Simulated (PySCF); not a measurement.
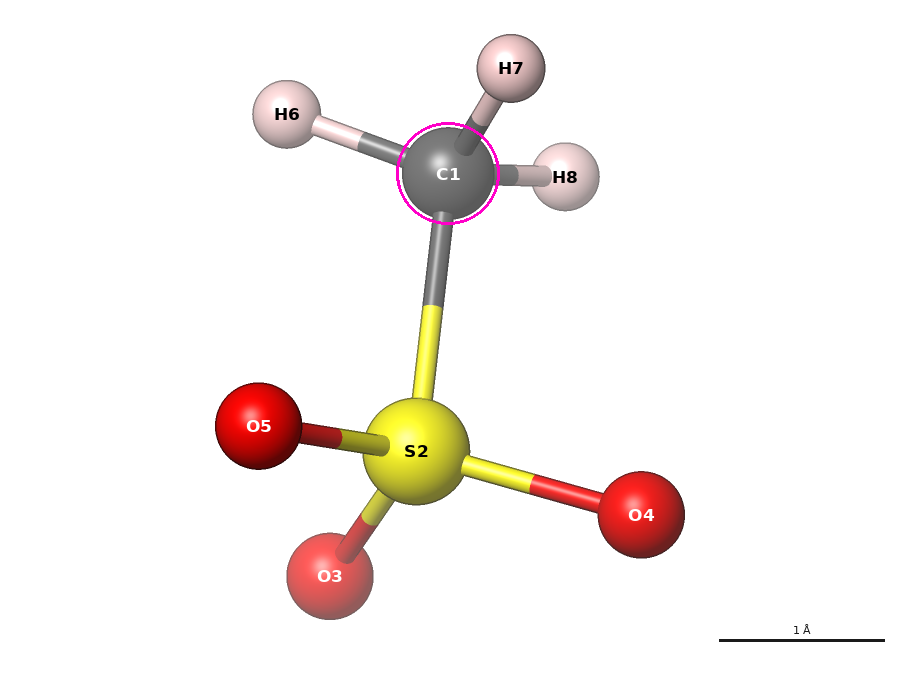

Orthographic view. Depth is shown by fading: the farther an atom, the more it takes the colour of the background. The species has charge −1 and is a spin singlet. The geometry was computed by an optimisation with PBE0-D3(BJ)/def2-SVP. No frequency run is at hand to confirm it as a minimum.

### Name the neighbours of the circled atom.

The circled atom is C1; it is bonded to S2, H6, H7, H8.

### Which atom is nearest the viewer?

O5, 1.4 Å in front of the mean position.

### Of C1 and H7, which is nearer the viewer?

H7; the bond to C1 points away from the viewer, so it looks shorter than its 1.10 Å.

The PBE0-D3(BJ)/def2-SVP geometry optimisation behind this (8 atoms in its input) took 19 s of wall time on one thread (processor not recorded).
